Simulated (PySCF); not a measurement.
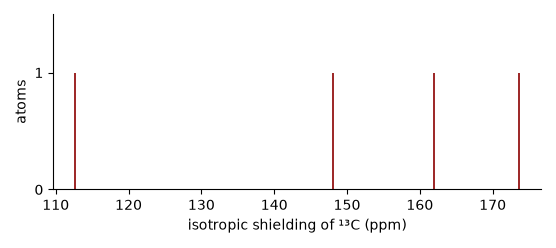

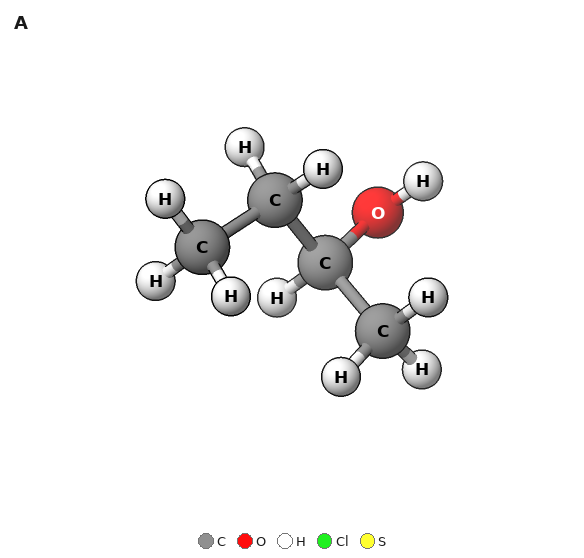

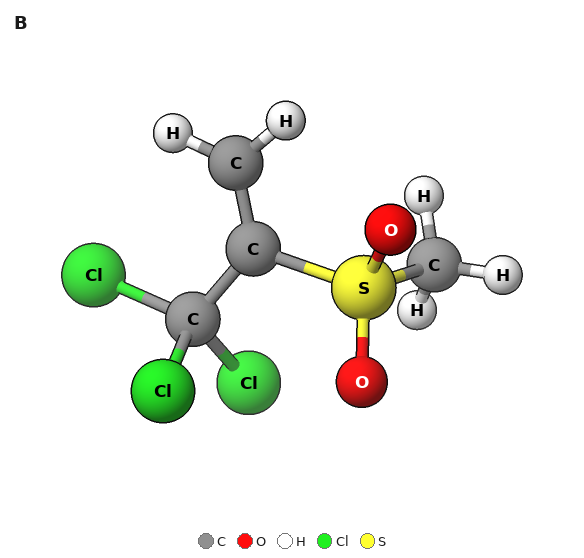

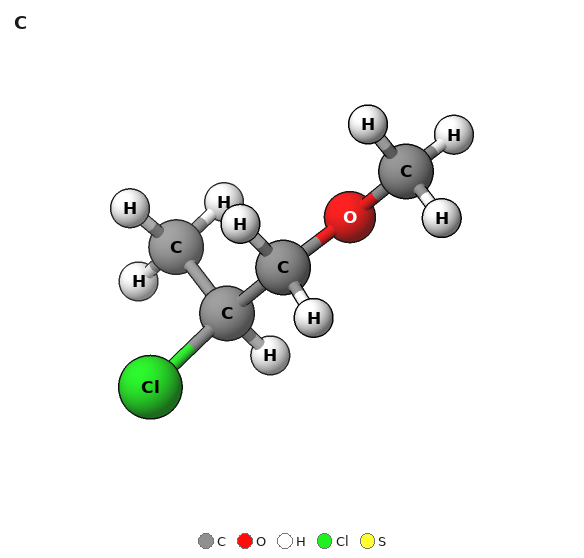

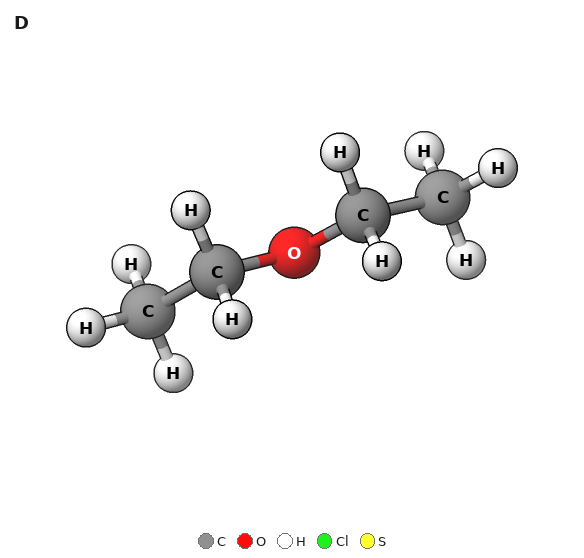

The sticks are computed shieldings of one of the molecules, for one fixed geometry (GFN2-xTB) with near-equal lines merged to their mean. Low shielding means a high chemical shift. Method: GIAO PBE0/pcSseg-1 NMR shielding, non-relativistic, gas phase (PySCF 2.14.0).

Question: Which molecule gives this pattern?

Answer: A, `CC[C@H](C)O`. Its 4 C atoms give lines at 112.7, 148.1, 161.9, 173.6 ppm.

Cost: 4 timed runs behind this (PBE0/pcSseg-1 NMR shielding; inputs of 15 atoms) needed 12 to 49 s of wall time each, on one thread (processor not recorded).
